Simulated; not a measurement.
## Electronic structure of CH5AlO2···HF in real space

Input

```
crystal:
  periodic: [false, false, false]
  atoms:
    - { symbol: Al, position_ang: [-0.1856, 0.3714, 0.2823] }
    - { symbol: F, position_ang: [1.6888, 0.0393, 1.1972] }
    - { symbol: C, position_ang: [-0.0131, 0.3295, -1.6836] }
    - { symbol: O, position_ang: [-1.0613, 1.3466, 1.2551] }
    - { symbol: H, position_ang: [0.9334, -0.8864, 1.3485] }
    - { symbol: O, position_ang: [-0.1009, -1.6095, 1.1889] }
    - { symbol: H, position_ang: [0.8513, -0.2615, -1.9872] }
    - { symbol: H, position_ang: [0.1184, 1.3324, -2.0879] }
    - { symbol: H, position_ang: [-0.8901, -0.0991, -2.1674] }
    - { symbol: H, position_ang: [-1.5029, 1.8338, 1.9337] }
    - { symbol: H, position_ang: [0.162, -2.3966, 0.7204] }
basis:
  gaussian: { orbitals: "6-31G*" }
hamiltonian:
  xc: pbe
relax:
  f_tol: 0.15
  max_steps: 25
  restrain:
    - { distance: [0, 5], at: 1.87, k: 30.0 }
    - { distance: [4, 1], at: 0.88, k: 30.0 }
    - { distance: [0, 1], at: 3.08, k: 30.0 }
    - { distance: [4, 5], at: 2.27, k: 30.0 }
output:
  orbitals: {}
```

Run with:

```sh
dft run input.yaml --threads 2 --pin off --max-ram 3072MiB --backend cpu --events-out ev --progress --plain --runs-dir out
```

The fields are those of the run's last geometry, not of the input's.

Not at a stationary point (largest force 1.6 eV/Å).

The calculation used an electronic-structure code, RKS PBE/6-31G*.

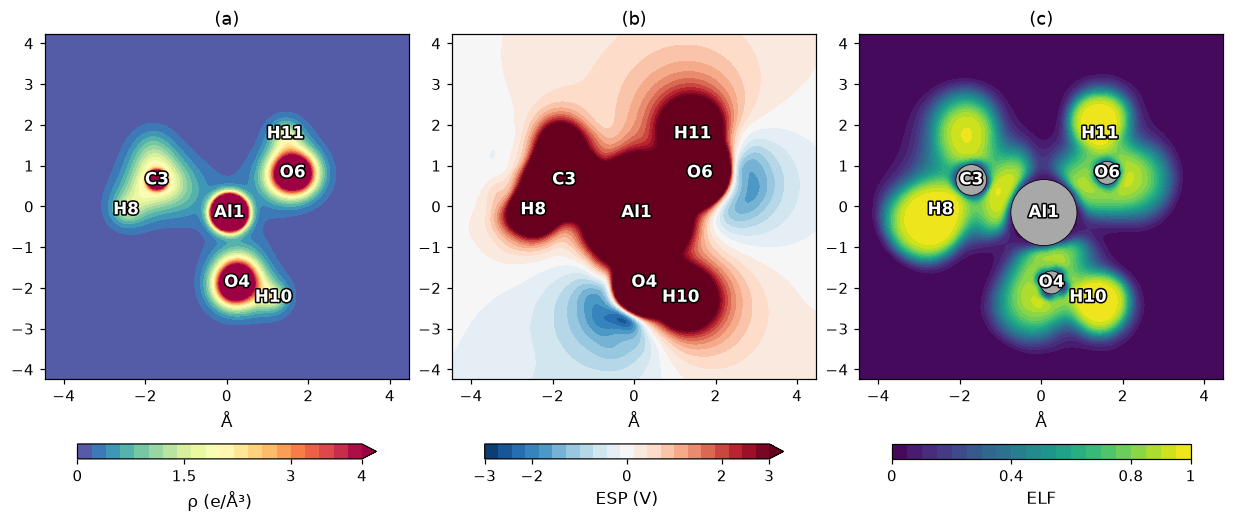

Figure 1. (a) total electron density; (b) molecular electrostatic potential; (c) electron localisation function on the plane of atoms O4, Al1 and O6. Grey discs cover the atomic cores in the ELF map.

**What does the map show?**

- The section cuts through Al, C, O and H sites.
- Al–O (1.72 Å): ρ at the midpoint is about 0.81 e/Å³; the ELF peaks at about 0.85 in the valence shell of O, 0.6 Å from its nucleus, and is about 0.40 at the midpoint.
- C–Al (1.96 Å): ρ is about 0.71 e/Å³ halfway; the ELF peaks at about 0.95 in the valence shell of C, 0.7 Å from its nucleus, and is about 0.85 at the midpoint.
- Al–O (1.83 Å): the density is about 0.66 e/Å³ at the midpoint; the ELF peaks at about 0.85 in the valence shell of O, 0.6 Å from its nucleus, and is about 0.45 at the midpoint.
- O–H (0.97 Å): the density is about 3.5 e/Å³ at the midpoint; the ELF climbs to about 1 towards the hydrogen, as it does in any bond to H: a covalent bond by its length.
- C–H (1.10 Å): ρ is about 1.8 e/Å³ halfway; the ELF climbs to about 1 towards the hydrogen: an ordinary covalent bond to hydrogen.
- The ELF also peaks beside O4 and O6, away from the bonds: lone-pair regions.
- Outside the dense part of the complex the potential is most negative (−2.5 V) near O4.

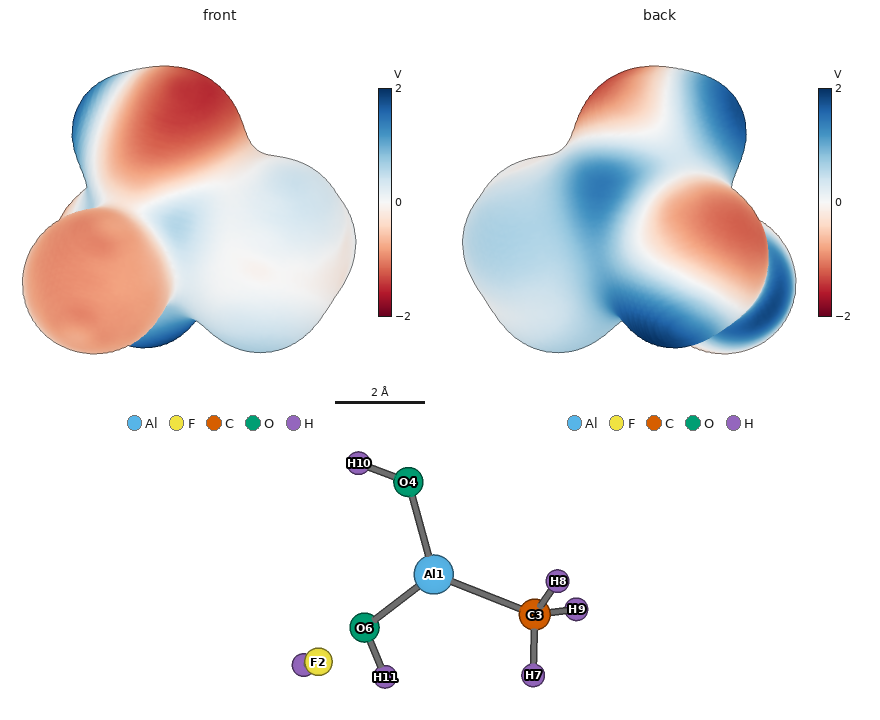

Figure 2. The molecular electrostatic potential painted on the density surface at 0.001 e/bohr³, seen from the front and from behind; the colour scale runs from red (negative) to blue (positive). The bare structure is drawn below in the same view.

**Where is the surface potential most negative and most positive?**

The most negative region (about −1.4 V, or −32 kcal/mol for a unit charge) lies over O4, the most positive (about +1.9 V, or +44 kcal/mol for a unit charge) over H11. O4 is a likely acceptor of a hydrogen bond.

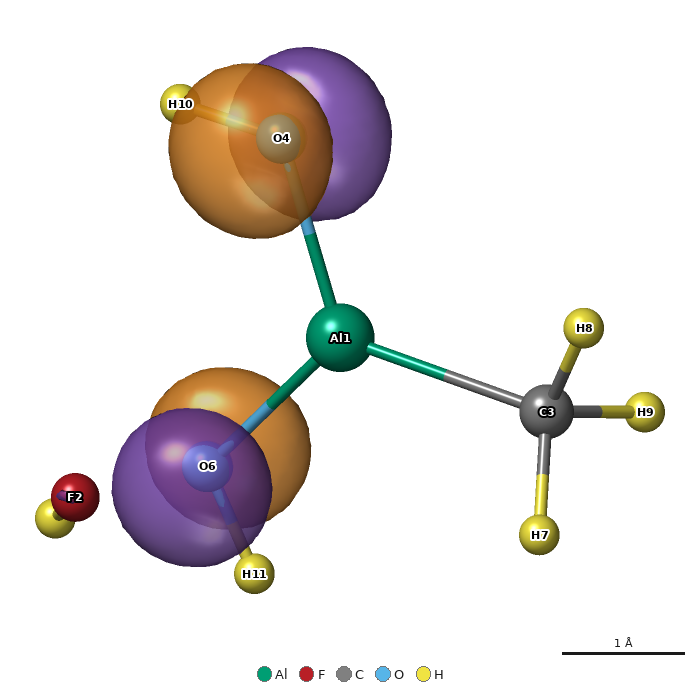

Figure 3. One frontier orbital at ±0.2 Å⁻³ᐟ² (orange and purple are the two phases), seen across its widest extent.

**Which orbital is it: HOMO or LUMO?**

The HOMO, at −6.74 eV. It lies mainly on O4 (about 45 %) and O6 (about 40 %); largely a combination of lone pairs on O4 and O6.

Run time: the PBE/6-31G* relaxation behind this (11 atoms in its input) took 14 s on 2 threads of AMD EPYC 7R43 (Zen 3), with a peak memory of 0.17 GiB. The host was shared, and the program was a development build.
